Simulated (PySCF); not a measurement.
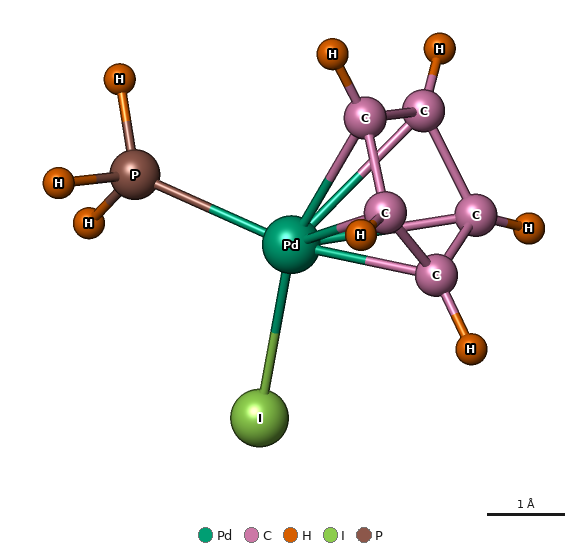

C$_{5}$H$_{8}$IPPd, before the relaxation. Style: ball-and-stick. Shown at a tilt.

The start comes from GFN2-xTB. Its atoms were then displaced at random by about 0.03 Å.

Theory: PBE0-D3(BJ)/def2-SVP geometry optimisation, gas phase (PySCF).

```xyz
16

Pd    0.3388   -0.1805   -0.6426
C    -0.7335   -0.4048    1.3160
C    -0.3495    0.9961    1.3897
C     1.1806    1.0355    1.3015
C     1.5235   -0.3615    1.0954
C     0.4188   -1.1916    1.3114
H    -1.6997   -0.7320    1.5176
H    -0.9022    1.8525    1.5936
H     1.7249    1.9050    1.4414
H     2.5664   -0.6469    1.1697
H     0.4345   -2.2946    1.4135
I     2.1986   -0.0038   -2.3662
P    -1.3706    0.0202   -2.2574
H    -1.0230    0.5202   -3.4488
H    -2.5187    0.6084   -2.0829
H    -1.8233   -1.1563   -2.6855
```

> Where does the relaxation end?

The atom that moves furthest after the best rigid fit is H16 (0.72 Å). Largest moves by element: H 0.72 Å, I 0.24 Å, C 0.15 Å, Pd 0.13 Å, P 0.12 Å. Some distances before and after: Pd1–C5 2.111 → 2.268 Å, C3–C4 1.533 → 1.386 Å, Pd1–P13 2.360 → 2.225 Å, P13–H15 1.302 → 1.424 Å. Among the angles between lasting bonds that change: Pd1–C4–H9 135.0° → 122.8°, C5–C4–H9 134.6° → 125.3°, Pd1–C2–H7 130.1° → 122.0°. The energy falls by 1.407 eV in 26 geometry steps. The run took 23 min on 1 thread of Intel(R) Xeon(R) Processor @ 2.50GHz, with other jobs on the host.

Final geometry:

```xyz
16

Pd    0.2549   -0.0856   -0.6135
C    -0.7385   -0.3036    1.3850
C    -0.2343    1.0633    1.4310
C     1.1467    1.0005    1.3306
C     1.5214   -0.4048    1.2411
C     0.3655   -1.1986    1.4168
H    -1.7876   -0.5853    1.4806
H    -0.8453    1.9633    1.4814
H     1.8362    1.8410    1.2716
H     2.5438   -0.7715    1.1553
H     0.3210   -2.2852    1.4513
I     2.0442   -0.0909   -2.5295
P    -1.2707   -0.0501   -2.2334
H    -1.2554    1.0326   -3.1464
H    -2.6550   -0.0341   -1.9010
H    -1.2813   -1.1250   -3.1546
```

After the run, drawn alike:

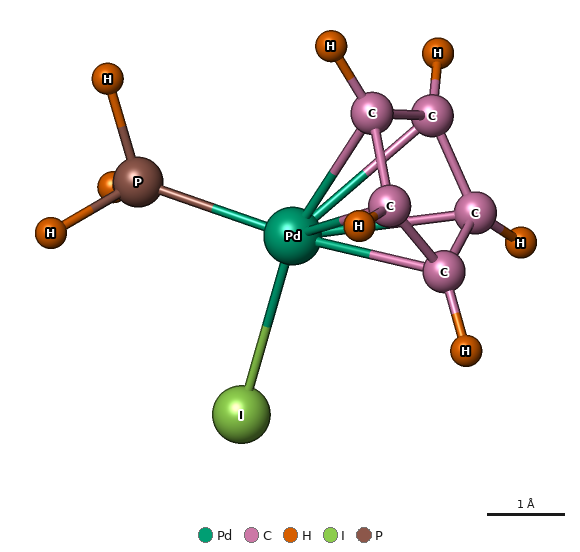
